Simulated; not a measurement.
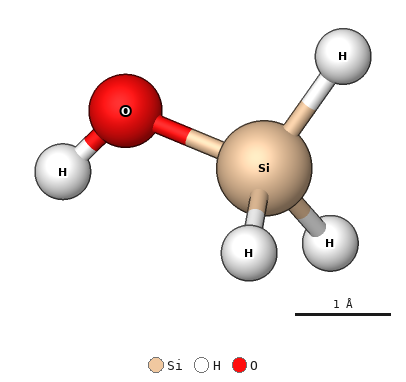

**Figure 1.** The input geometry (ball-and-stick view, seen at a tilt). Bond lengths as drawn: H–O 0.96 Å, H–Si 1.49 to 1.50 Å and O–Si 1.67 Å.

# Molecular dynamics of SiH4O (part 1 of 6)

SiH4O, computed with RKS PBE0-D4/def2-SVP.

It belongs to a series of runs on one base structure; here: dynamics from the start.

### Input
```yaml
crystal:
  periodic: [false, false, false]
  atoms:
    - { symbol: Si, position_ang: [-0.02085, -0.030027, -0.040457] }
    - { symbol: H, position_ang: [-0.094892, 0.022831, 1.454396] }
    - { symbol: H, position_ang: [1.400646, 0.052976, -0.470108] }
    - { symbol: O, position_ang: [-0.798512, 1.261188, -0.749215] }
    - { symbol: H, position_ang: [-1.738494, 1.353314, -0.571228] }
    - { symbol: H, position_ang: [-0.599199, -1.340682, -0.476987] }
basis:
  gaussian: { orbitals: def2-SVP }
hamiltonian:
  xc: pbe0
  dispersion: d4
md:
  timestep: 0.5
  n_steps: 250
  ensemble: nvt_nose_hoover
  temperature: 2000.0
  initial_velocities: maxwell_boltzmann
  seed: 154806
  nose_hoover: { tau: 50.0, chain_length: 1 }
```

Run on 1 thread of Intel Xeon (Granite Rapids), 32 GiB of memory available, shared host.

Launched with:
```bash
dft run input.yaml --threads 1 --pin off --max-ram 2048MiB --backend cpu --events-out ev --progress --plain --runs-dir out
```

### The program's output
```
Engine: dft, x86_64-unknown-linux-gnu
Functional definition: PBE0
  parameter a = 0.25
  parameter kappa = 0.804
  parameter beta = 0.06672455060314922
  exchange = (1 - a)*pbe_x(kappa = kappa, mu = beta*pi^2/3) + a*exact_x
  correlation = pbe_c(beta = beta)
533 factors; integrals over basis functions are off by at most 2.6e-4 eV
mean field evaluation 1: about -9977.4147 eV, gradient 4.4e1 eV
mean field evaluation 2: about -9971.7564 eV, gradient 7.0e1 eV
mean field evaluation 4: about -9980.6850 eV, gradient 6.2e-1 eV
mean field evaluation 8: about -9980.6867 eV, gradient 2.1e-3 eV
mean field -9980.68665961 eV, -366.7834695883 hartree, gradient 5.5e-5 eV, S^2 0.000000; 0 other end points of the search recorded, 0 dependent functions left out
the calculation of the forces begins
reference -9980.68668085 eV, -366.7834703687 hartree; 13, 13 occupied and 39, 39 virtual orbitals, 533 factors
md step     0: t =     0.00 fs  T =  2000.0 K  F+E_penalty+E_count = -9980.73959577 eV  E_kin = 1.034080 eV  conserved = -9979.70551578 eV  (20 SCF iters)
these checks for a lower state are left out or cut short: starts, cluster_reference, orbital_swaps, neighbouring_geometries, increment
533 factors; integrals over basis functions are off by at most 2.7e-4 eV
mean field evaluation 16: about -9980.6523 eV, gradient 9.4e-6 eV
mean field -9980.65230821 eV, -366.7822071977 hartree, gradient 1.3e-5 eV, S^2 0.000000; 0 other end points of the search recorded, 0 dependent functions left out
the calculation of the forces begins
reference -9980.65232957 eV, -366.7822079825 hartree; 13, 13 occupied and 39, 39 virtual orbitals, 533 factors
md step     1: t =     0.50 fs  T =  1935.7 K  F+E_penalty+E_count = -9980.70526981 eV  E_kin = 1.000853 eV  conserved = -9979.70441751 eV  (22 SCF iters, 3 dispersion substeps)
[... from here on the SCF iterations and repeated set-up lines of each step are left out, up to the last step ...]
md step     2: t =     1.00 fs  T =  1765.9 K  F+E_penalty+E_count = -9980.61564123 eV  E_kin = 0.913026 eV  conserved = -9979.70262441 eV  (22 SCF iters, 3 dispersion substeps)
md step     3: t =     1.50 fs  T =  1541.4 K  F+E_penalty+E_count = -9980.49773336 eV  E_kin = 0.796961 eV  conserved = -9979.70080907 eV  (22 SCF iters, 3 dispersion substeps)
md step     4: t =     2.00 fs  T =  1316.3 K  F+E_penalty+E_count = -9980.37981480 eV  E_kin = 0.680561 eV  conserved = -9979.69934680 eV  (22 SCF iters, 3 dispersion substeps)
md step     5: t =     2.50 fs  T =  1134.6 K  F+E_penalty+E_count = -9980.28491018 eV  E_kin = 0.586636 eV  conserved = -9979.69845917 eV  (22 SCF iters, 3 dispersion substeps)
md step     6: t =     3.00 fs  T =  1023.0 K  F+E_penalty+E_count = -9980.22691531 eV  E_kin = 0.528921 eV  conserved = -9979.69830798 eV  (22 SCF iters, 3 dispersion substeps)
md step     7: t =     3.50 fs  T =   985.4 K  F+E_penalty+E_count = -9980.20800024 eV  E_kin = 0.509504 eV  conserved = -9979.69898094 eV  (22 SCF iters, 3 dispersion substeps)
md step     8: t =     4.00 fs  T =  1001.6 K  F+E_penalty+E_count = -9980.21752991 eV  E_kin = 0.517857 eV  conserved = -9979.70037843 eV  (22 SCF iters, 3 dispersion substeps)
md step     9: t =     4.50 fs  T =  1031.1 K  F+E_penalty+E_count = -9980.23419573 eV  E_kin = 0.533142 eV  conserved = -9979.70203712 eV  (22 SCF iters, 3 dispersion substeps)
md step    10: t =     5.00 fs  T =  1029.2 K  F+E_penalty+E_count = -9980.23382733 eV  E_kin = 0.532115 eV  conserved = -9979.70302967 eV  (22 SCF iters, 3 dispersion substeps)
md step    11: t =     5.50 fs  T =   972.8 K  F+E_penalty+E_count = -9980.20365133 eV  E_kin = 0.502995 eV  conserved = -9979.70234788 eV  (21 SCF iters, 3 dispersion substeps)
md step    12: t =     6.00 fs  T =   886.2 K  F+E_penalty+E_count = -9980.15618743 eV  E_kin = 0.458182 eV  conserved = -9979.70009453 eV  (22 SCF iters, 3 dispersion substeps)
md step    13: t =     6.50 fs  T =   831.3 K  F+E_penalty+E_count = -9980.12563651 eV  E_kin = 0.429840 eV  conserved = -9979.69830160 eV  (22 SCF iters, 3 dispersion substeps)
md step    14: t =     7.00 fs  T =   854.4 K  F+E_penalty+E_count = -9980.13784749 eV  E_kin = 0.441756 eV  conserved = -9979.69905603 eV  (22 SCF iters, 3 dispersion substeps)
md step    15: t =     7.50 fs  T =   934.5 K  F+E_penalty+E_count = -9980.18137504 eV  E_kin = 0.483197 eV  conserved = -9979.70168364 eV  (22 SCF iters, 3 dispersion substeps)
md step    16: t =     8.00 fs  T =  1000.2 K  F+E_penalty+E_count = -9980.21672618 eV  E_kin = 0.517132 eV  conserved = -9979.70373759 eV  (22 SCF iters, 3 dispersion substeps)
md step    17: t =     8.50 fs  T =   990.2 K  F+E_penalty+E_count = -9980.21107937 eV  E_kin = 0.511950 eV  conserved = -9979.70398065 eV  (22 SCF iters, 3 dispersion substeps)
md step    18: t =     9.00 fs  T =   891.2 K  F+E_penalty+E_count = -9980.15807107 eV  E_kin = 0.460773 eV  conserved = -9979.70286761 eV  (22 SCF iters, 3 dispersion substeps)
md step    19: t =     9.50 fs  T =   731.1 K  F+E_penalty+E_count = -9980.07306573 eV  E_kin = 0.378002 eV  conserved = -9979.70129804 eV  (22 SCF iters, 3 dispersion substeps)
md step    20: t =    10.00 fs  T =   555.2 K  F+E_penalty+E_count = -9979.98009873 eV  E_kin = 0.287067 eV  conserved = -9979.69983565 eV  (22 SCF iters, 3 dispersion substeps)
md step    21: t =    10.50 fs  T =   408.4 K  F+E_penalty+E_count = -9979.90258948 eV  E_kin = 0.211156 eV  conserved = -9979.69870001 eV  (22 SCF iters, 3 dispersion substeps)
md step    22: t =    11.00 fs  T =   326.3 K  F+E_penalty+E_count = -9979.85905488 eV  E_kin = 0.168703 eV  conserved = -9979.69800101 eV  (22 SCF iters, 3 dispersion substeps)
md step    23: t =    11.50 fs  T =   330.6 K  F+E_penalty+E_count = -9979.86080583 eV  E_kin = 0.170931 eV  conserved = -9979.69789458 eV  (22 SCF iters, 3 dispersion substeps)
md step    24: t =    12.00 fs  T =   424.2 K  F+E_penalty+E_count = -9979.90940824 eV  E_kin = 0.219326 eV  conserved = -9979.69856192 eV  (21 SCF iters, 3 dispersion substeps)
md step    25: t =    12.50 fs  T =   586.7 K  F+E_penalty+E_count = -9979.99423397 eV  E_kin = 0.303355 eV  conserved = -9979.70001599 eV  (22 SCF iters, 3 dispersion substeps)
md step    26: t =    13.00 fs  T =   776.0 K  F+E_penalty+E_count = -9980.09295607 eV  E_kin = 0.401202 eV  conserved = -9979.70182483 eV  (22 SCF iters, 3 dispersion substeps)
md step    27: t =    13.50 fs  T =   942.1 K  F+E_penalty+E_count = -9980.17882289 eV  E_kin = 0.487116 eV  conserved = -9979.70301061 eV  (22 SCF iters, 3 dispersion substeps)
md step    28: t =    14.00 fs  T =  1055.3 K  F+E_penalty+E_count = -9980.23542267 eV  E_kin = 0.545630 eV  conserved = -9979.70258301 eV  (22 SCF iters, 3 dispersion substeps)
md step    29: t =    14.50 fs  T =  1129.1 K  F+E_penalty+E_count = -9980.27015674 eV  E_kin = 0.583808 eV  conserved = -9979.70081795 eV  (22 SCF iters, 3 dispersion substeps)
md step    30: t =    15.00 fs  T =  1209.2 K  F+E_penalty+E_count = -9980.30860740 eV  E_kin = 0.625190 eV  conserved = -9979.69973711 eV  (21 SCF iters, 3 dispersion substeps)
md step    31: t =    15.50 fs  T =  1321.0 K  F+E_penalty+E_count = -9980.36555383 eV  E_kin = 0.683015 eV  conserved = -9979.70091191 eV  (21 SCF iters, 3 dispersion substeps)
md step    32: t =    16.00 fs  T =  1433.1 K  F+E_penalty+E_count = -9980.42351316 eV  E_kin = 0.740949 eV  conserved = -9979.70322091 eV  (22 SCF iters, 3 dispersion substeps)
md step    33: t =    16.50 fs  T =  1482.9 K  F+E_penalty+E_count = -9980.44803761 eV  E_kin = 0.766733 eV  conserved = -9979.70442171 eV  (22 SCF iters, 3 dispersion substeps)
md step    34: t =    17.00 fs  T =  1433.9 K  F+E_penalty+E_count = -9980.41951461 eV  E_kin = 0.741388 eV  conserved = -9979.70374472 eV  (22 SCF iters, 3 dispersion substeps)
md step    35: t =    17.50 fs  T =  1299.8 K  F+E_penalty+E_count = -9980.34597206 eV  E_kin = 0.672051 eV  conserved = -9979.70192406 eV  (22 SCF iters, 3 dispersion substeps)
md step    36: t =    18.00 fs  T =  1129.4 K  F+E_penalty+E_count = -9980.25376629 eV  E_kin = 0.583955 eV  conserved = -9979.69997709 eV  (22 SCF iters, 3 dispersion substeps)
md step    37: t =    18.50 fs  T =   978.7 K  F+E_penalty+E_count = -9980.17249154 eV  E_kin = 0.506034 eV  conserved = -9979.69854737 eV  (22 SCF iters, 3 dispersion substeps)
md step    38: t =    19.00 fs  T =   890.7 K  F+E_penalty+E_count = -9980.12456397 eV  E_kin = 0.460531 eV  conserved = -9979.69787821 eV  (22 SCF iters, 3 dispersion substeps)
md step    39: t =    19.50 fs  T =   886.5 K  F+E_penalty+E_count = -9980.12078574 eV  E_kin = 0.458378 eV  conserved = -9979.69797234 eV  (21 SCF iters, 3 dispersion substeps)
md step    40: t =    20.00 fs  T =   964.2 K  F+E_penalty+E_count = -9980.15984240 eV  E_kin = 0.498527 eV  conserved = -9979.69872486 eV  (22 SCF iters, 3 dispersion substeps)
md step    41: t =    20.50 fs  T =  1101.1 K  F+E_penalty+E_count = -9980.22976406 eV  E_kin = 0.569297 eV  conserved = -9979.69998912 eV  (22 SCF iters, 3 dispersion substeps)
md step    42: t =    21.00 fs  T =  1258.7 K  F+E_penalty+E_count = -9980.31035605 eV  E_kin = 0.650789 eV  conserved = -9979.70155753 eV  (22 SCF iters, 3 dispersion substeps)
md step    43: t =    21.50 fs  T =  1390.0 K  F+E_penalty+E_count = -9980.37689554 eV  E_kin = 0.718660 eV  conserved = -9979.70304835 eV  (22 SCF iters, 3 dispersion substeps)
md step    44: t =    22.00 fs  T =  1452.0 K  F+E_penalty+E_count = -9980.40666815 eV  E_kin = 0.750764 eV  conserved = -9979.70378946 eV  (22 SCF iters, 3 dispersion substeps)
md step    45: t =    22.50 fs  T =  1426.5 K  F+E_penalty+E_count = -9980.38953819 eV  E_kin = 0.737557 eV  conserved = -9979.70302072 eV  (22 SCF iters, 3 dispersion substeps)
md step    46: t =    23.00 fs  T =  1338.3 K  F+E_penalty+E_count = -9980.33862490 eV  E_kin = 0.691976 eV  conserved = -9979.70075915 eV  (22 SCF iters, 3 dispersion substeps)
md step    47: t =    23.50 fs  T =  1251.0 K  F+E_penalty+E_count = -9980.28840613 eV  E_kin = 0.646826 eV  conserved = -9979.69861018 eV  (22 SCF iters, 3 dispersion substeps)
md step    48: t =    24.00 fs  T =  1222.0 K  F+E_penalty+E_count = -9980.27056245 eV  E_kin = 0.631816 eV  conserved = -9979.69861271 eV  (22 SCF iters, 3 dispersion substeps)
md step    49: t =    24.50 fs  T =  1252.0 K  F+E_penalty+E_count = -9980.28527560 eV  E_kin = 0.647323 eV  conserved = -9979.70070565 eV  (21 SCF iters, 3 dispersion substeps)
md step    50: t =    25.00 fs  T =  1285.8 K  F+E_penalty+E_count = -9980.30185917 eV  E_kin = 0.664831 eV  conserved = -9979.70279196 eV  (22 SCF iters, 3 dispersion substeps)
md step    51: t =    25.50 fs  T =  1264.2 K  F+E_penalty+E_count = -9980.28810675 eV  E_kin = 0.653652 eV  conserved = -9979.70329104 eV  (22 SCF iters, 3 dispersion substeps)
md step    52: t =    26.00 fs  T =  1167.8 K  F+E_penalty+E_count = -9980.23424290 eV  E_kin = 0.603817 eV  conserved = -9979.70223945 eV  (22 SCF iters, 3 dispersion substeps)
md step    53: t =    26.50 fs  T =  1021.8 K  F+E_penalty+E_count = -9980.15424767 eV  E_kin = 0.528313 eV  conserved = -9979.70047457 eV  (22 SCF iters, 3 dispersion substeps)
md step    54: t =    27.00 fs  T =   874.8 K  F+E_penalty+E_count = -9980.07414990 eV  E_kin = 0.452311 eV  conserved = -9979.69878919 eV  (22 SCF iters, 3 dispersion substeps)
md step    55: t =    27.50 fs  T =   775.9 K  F+E_penalty+E_count = -9980.01974724 eV  E_kin = 0.401155 eV  conserved = -9979.69768744 eV  (22 SCF iters, 3 dispersion substeps)
md step    56: t =    28.00 fs  T =   758.2 K  F+E_penalty+E_count = -9980.00831844 eV  E_kin = 0.392045 eV  conserved = -9979.69741123 eV  (22 SCF iters, 3 dispersion substeps)
md step    57: t =    28.50 fs  T =   831.2 K  F+E_penalty+E_count = -9980.04444288 eV  E_kin = 0.429759 eV  conserved = -9979.69798928 eV  (22 SCF iters, 3 dispersion substeps)
md step    58: t =    29.00 fs  T =   978.3 K  F+E_penalty+E_count = -9980.11926780 eV  E_kin = 0.505809 eV  conserved = -9979.69928552 eV  (22 SCF iters, 3 dispersion substeps)
md step    59: t =    29.50 fs  T =  1161.1 K  F+E_penalty+E_count = -9980.21250668 eV  E_kin = 0.600324 eV  conserved = -9979.70104729 eV  (21 SCF iters, 3 dispersion substeps)
md step    60: t =    30.00 fs  T =  1326.9 K  F+E_penalty+E_count = -9980.29651297 eV  E_kin = 0.686066 eV  conserved = -9979.70289789 eV  (21 SCF iters, 3 dispersion substeps)
md step    61: t =    30.50 fs  T =  1421.2 K  F+E_penalty+E_count = -9980.34259060 eV  E_kin = 0.734812 eV  conserved = -9979.70423868 eV  (21 SCF iters, 3 dispersion substeps)
md step    62: t =    31.00 fs  T =  1406.4 K  F+E_penalty+E_count = -9980.33076668 eV  E_kin = 0.727179 eV  conserved = -9979.70421627 eV  (21 SCF iters, 3 dispersion substeps)
md step    63: t =    31.50 fs  T =  1286.2 K  F+E_penalty+E_count = -9980.26259697 eV  E_kin = 0.665004 eV  conserved = -9979.70223208 eV  (21 SCF iters, 3 dispersion substeps)
md step    64: t =    32.00 fs  T =  1117.8 K  F+E_penalty+E_count = -9980.16872819 eV  E_kin = 0.577925 eV  conserved = -9979.69906814 eV  (21 SCF iters, 3 dispersion substeps)
md step    65: t =    32.50 fs  T =   987.0 K  F+E_penalty+E_count = -9980.09590027 eV  E_kin = 0.510314 eV  conserved = -9979.69707361 eV  (21 SCF iters, 3 dispersion substeps)
md step    66: t =    33.00 fs  T =   947.8 K  F+E_penalty+E_count = -9980.07335108 eV  E_kin = 0.490055 eV  conserved = -9979.69779595 eV  (21 SCF iters, 3 dispersion substeps)
md step    67: t =    33.50 fs  T =   984.3 K  F+E_penalty+E_count = -9980.09139298 eV  E_kin = 0.508936 eV  conserved = -9979.70001712 eV  (22 SCF iters, 3 dispersion substeps)
md step    68: t =    34.00 fs  T =  1038.5 K  F+E_penalty+E_count = -9980.11766546 eV  E_kin = 0.536927 eV  conserved = -9979.70155609 eV  (22 SCF iters, 3 dispersion substeps)
md step    69: t =    34.50 fs  T =  1064.9 K  F+E_penalty+E_count = -9980.12797619 eV  E_kin = 0.550570 eV  conserved = -9979.70166308 eV  (22 SCF iters, 3 dispersion substeps)
md step    70: t =    35.00 fs  T =  1055.4 K  F+E_penalty+E_count = -9980.11880902 eV  E_kin = 0.545697 eV  conserved = -9979.70088770 eV  (22 SCF iters, 3 dispersion substeps)
md step    71: t =    35.50 fs  T =  1029.0 K  F+E_penalty+E_count = -9980.10071492 eV  E_kin = 0.532056 eV  conserved = -9979.69994404 eV  (22 SCF iters, 3 dispersion substeps)
md step    72: t =    36.00 fs  T =  1012.2 K  F+E_penalty+E_count = -9980.08779976 eV  E_kin = 0.523363 eV  conserved = -9979.69921105 eV  (22 SCF iters, 3 dispersion substeps)
md step    73: t =    36.50 fs  T =  1026.8 K  F+E_penalty+E_count = -9980.09140529 eV  E_kin = 0.530908 eV  conserved = -9979.69880761 eV  (22 SCF iters, 3 dispersion substeps)
md step    74: t =    37.00 fs  T =  1084.9 K  F+E_penalty+E_count = -9980.11770110 eV  E_kin = 0.560953 eV  conserved = -9979.69877466 eV  (22 SCF iters, 3 dispersion substeps)
md step    75: t =    37.50 fs  T =  1186.8 K  F+E_penalty+E_count = -9980.16673052 eV  E_kin = 0.613635 eV  conserved = -9979.69917218 eV  (22 SCF iters, 3 dispersion substeps)
md step    76: t =    38.00 fs  T =  1319.1 K  F+E_penalty+E_count = -9980.23148293 eV  E_kin = 0.682019 eV  conserved = -9979.70006150 eV  (22 SCF iters, 3 dispersion substeps)
md step    77: t =    38.50 fs  T =  1453.4 K  F+E_penalty+E_count = -9980.29721514 eV  E_kin = 0.751471 eV  conserved = -9979.70139137 eV  (22 SCF iters, 3 dispersion substeps)
md step    78: t =    39.00 fs  T =  1549.7 K  F+E_penalty+E_count = -9980.34285008 eV  E_kin = 0.801236 eV  conserved = -9979.70277478 eV  (22 SCF iters, 3 dispersion substeps)
md step    79: t =    39.50 fs  T =  1569.1 K  F+E_penalty+E_count = -9980.34765251 eV  E_kin = 0.811267 eV  conserved = -9979.70330769 eV  (22 SCF iters, 3 dispersion substeps)
md step    80: t =    40.00 fs  T =  1500.5 K  F+E_penalty+E_count = -9980.30510633 eV  E_kin = 0.775797 eV  conserved = -9979.70193852 eV  (20 SCF iters, 3 dispersion substeps)
md step    81: t =    40.50 fs  T =  1385.8 K  F+E_penalty+E_count = -9980.23730904 eV  E_kin = 0.716492 eV  conserved = -9979.69884904 eV  (21 SCF iters, 3 dispersion substeps)
md step    82: t =    41.00 fs  T =  1309.1 K  F+E_penalty+E_count = -9980.19017416 eV  E_kin = 0.676850 eV  conserved = -9979.69644416 eV  (21 SCF iters, 3 dispersion substeps)
md step    83: t =    41.50 fs  T =  1333.8 K  F+E_penalty+E_count = -9980.19855692 eV  E_kin = 0.689634 eV  conserved = -9979.69707888 eV  (22 SCF iters, 3 dispersion substeps)
md step    84: t =    42.00 fs  T =  1446.0 K  F+E_penalty+E_count = -9980.25390599 eV  E_kin = 0.747614 eV  conserved = -9979.69979078 eV  (22 SCF iters, 3 dispersion substeps)
md step    85: t =    42.50 fs  T =  1575.1 K  F+E_penalty+E_count = -9980.31680950 eV  E_kin = 0.814370 eV  conserved = -9979.70178912 eV  (22 SCF iters, 3 dispersion substeps)
md step    86: t =    43.00 fs  T =  1662.4 K  F+E_penalty+E_count = -9980.35580577 eV  E_kin = 0.859512 eV  conserved = -9979.70194906 eV  (22 SCF iters, 3 dispersion substeps)
md step    87: t =    43.50 fs  T =  1695.9 K  F+E_penalty+E_count = -9980.36563662 eV  E_kin = 0.876833 eV  conserved = -9979.70102919 eV  (22 SCF iters, 3 dispersion substeps)
md step    88: t =    44.00 fs  T =  1696.6 K  F+E_penalty+E_count = -9980.35839394 eV  E_kin = 0.877225 eV  conserved = -9979.70005968 eV  (22 SCF iters, 3 dispersion substeps)
md step    89: t =    44.50 fs  T =  1691.6 K  F+E_penalty+E_count = -9980.34859219 eV  E_kin = 0.874646 eV  conserved = -9979.69952025 eV  (22 SCF iters, 3 dispersion substeps)
md step    90: t =    45.00 fs  T =  1698.1 K  F+E_penalty+E_count = -9980.34513682 eV  E_kin = 0.878002 eV  conserved = -9979.69942267 eV  (22 SCF iters, 3 dispersion substeps)
md step    91: t =    45.50 fs  T =  1720.7 K  F+E_penalty+E_count = -9980.35022089 eV  E_kin = 0.889682 eV  conserved = -9979.69962375 eV  (22 SCF iters, 3 dispersion substeps)
md step    92: t =    46.00 fs  T =  1754.2 K  F+E_penalty+E_count = -9980.36098718 eV  E_kin = 0.906984 eV  conserved = -9979.70002101 eV  (22 SCF iters, 3 dispersion substeps)
md step    93: t =    46.50 fs  T =  1786.0 K  F+E_penalty+E_count = -9980.37094671 eV  E_kin = 0.923444 eV  conserved = -9979.70060685 eV  (21 SCF iters, 3 dispersion substeps)
md step    94: t =    47.00 fs  T =  1797.2 K  F+E_penalty+E_count = -9980.37032180 eV  E_kin = 0.929239 eV  conserved = -9979.70137974 eV  (21 SCF iters, 3 dispersion substeps)
md step    95: t =    47.50 fs  T =  1763.8 K  F+E_penalty+E_count = -9980.34662172 eV  E_kin = 0.911954 eV  conserved = -9979.70213242 eV  (22 SCF iters, 3 dispersion substeps)
md step    96: t =    48.00 fs  T =  1664.8 K  F+E_penalty+E_count = -9980.28858364 eV  E_kin = 0.860759 eV  conserved = -9979.70221204 eV  (21 SCF iters, 3 dispersion substeps)
md step    97: t =    48.50 fs  T =  1501.8 K  F+E_penalty+E_count = -9980.19638517 eV  E_kin = 0.776468 eV  conserved = -9979.70072587 eV  (21 SCF iters, 3 dispersion substeps)
md step    98: t =    49.00 fs  T =  1320.4 K  F+E_penalty+E_count = -9980.09388482 eV  E_kin = 0.682704 eV  conserved = -9979.69774862 eV  (20 SCF iters, 3 dispersion substeps)
md step    99: t =    49.50 fs  T =  1202.3 K  F+E_penalty+E_count = -9980.02534657 eV  E_kin = 0.621625 eV  conserved = -9979.69548124 eV  (21 SCF iters, 3 dispersion substeps)
md step   100: t =    50.00 fs  T =  1206.0 K  F+E_penalty+E_count = -9980.02319027 eV  E_kin = 0.623565 eV  conserved = -9979.69639070 eV  (21 SCF iters, 3 dispersion substeps)
md step   101: t =    50.50 fs  T =  1308.4 K  F+E_penalty+E_count = -9980.07415962 eV  E_kin = 0.676474 eV  conserved = -9979.69972789 eV  (21 SCF iters, 3 dispersion substeps)
md step   102: t =    51.00 fs  T =  1420.7 K  F+E_penalty+E_count = -9980.12919328 eV  E_kin = 0.734555 eV  conserved = -9979.70245677 eV  (21 SCF iters, 3 dispersion substeps)
md step   103: t =    51.50 fs  T =  1463.1 K  F+E_penalty+E_count = -9980.14551209 eV  E_kin = 0.756506 eV  conserved = -9979.70297112 eV  (21 SCF iters, 3 dispersion substeps)
md step   104: t =    52.00 fs  T =  1411.9 K  F+E_penalty+E_count = -9980.11168754 eV  E_kin = 0.730013 eV  conserved = -9979.70180912 eV  (21 SCF iters, 3 dispersion substeps)
md step   105: t =    52.50 fs  T =  1292.4 K  F+E_penalty+E_count = -9980.04236677 eV  E_kin = 0.668232 eV  conserved = -9979.70011469 eV  (21 SCF iters, 3 dispersion substeps)
md step   106: t =    53.00 fs  T =  1150.3 K  F+E_penalty+E_count = -9979.96207283 eV  E_kin = 0.594732 eV  conserved = -9979.69864440 eV  (21 SCF iters, 3 dispersion substeps)
md step   107: t =    53.50 fs  T =  1028.2 K  F+E_penalty+E_count = -9979.89321259 eV  E_kin = 0.531608 eV  conserved = -9979.69770405 eV  (22 SCF iters, 3 dispersion substeps)
```

The PBE0-D4/def2-SVP dynamics run behind this (6 atoms in its input) took 2.1 min (wall time) on one thread of Intel Xeon 6975P-C (Granite Rapids). The machine was shared with other jobs. The program was a development build.
